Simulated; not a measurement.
```
Be S O
1.0
     4.98990    0.00000    0.00000
    -2.49495    4.32138    0.00000
     0.00000    0.00000    2.32062
Be S O
2 1 3
Cartesian
  2.4950 1.4404 0.0000
  0.0000 2.8809 0.0000
  0.0000 0.0000 0.0000
  1.2475 2.1607 1.1603
  2.4949 0.0000 1.1603
  -1.2475 2.1607 1.1603
```

Space group P6/mmm; a structure generated by program, which may or may not match a known phase.

Theory: DFT PBE, scalar-relativistic, plane waves, PAW.

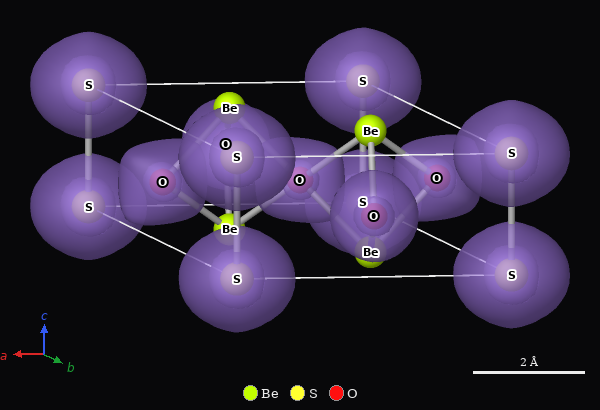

Be2SO3. Isosurface of the ELF at 0.7 (purple), seen at an oblique angle. Core shells and regions of very low density are left out. Sticks mark near contacts.

In a PAW calculation such maps are meaningful between the atoms, not at the nuclei.

> What do the ELF domains correspond to?

At this value the surface marks out three regions wrapped around O (the valence shell of each) and one region wrapped around S (its valence shell), counted in one cell of 6 atoms. Regions shared between cells count once.

Values along some short contacts:
Be–O (1.85 Å): the ELF peaks at about 0.85 in the valence shell of O, 0.6 Å from its nucleus, and is about 0.75 at the midpoint. S–S (2.32 Å): the ELF peaks at about 0.85 in the valence shell of S, 0.7 Å from its nucleus, and drops to about 0.60 between the two atoms.

The PBE cell relaxation behind this (6 atoms in its input) took 2.1 min on one thread of Intel Xeon at 2.5 GHz (Skylake/Cascade Lake), with a peak memory of 0.47 GiB. Command: `dft run input.yaml --threads 1 --pin off --max-ram 2560MiB --backend cpu --events-out ev --progress --plain --runs-dir out`. The host was shared with other jobs. The program was a development build.
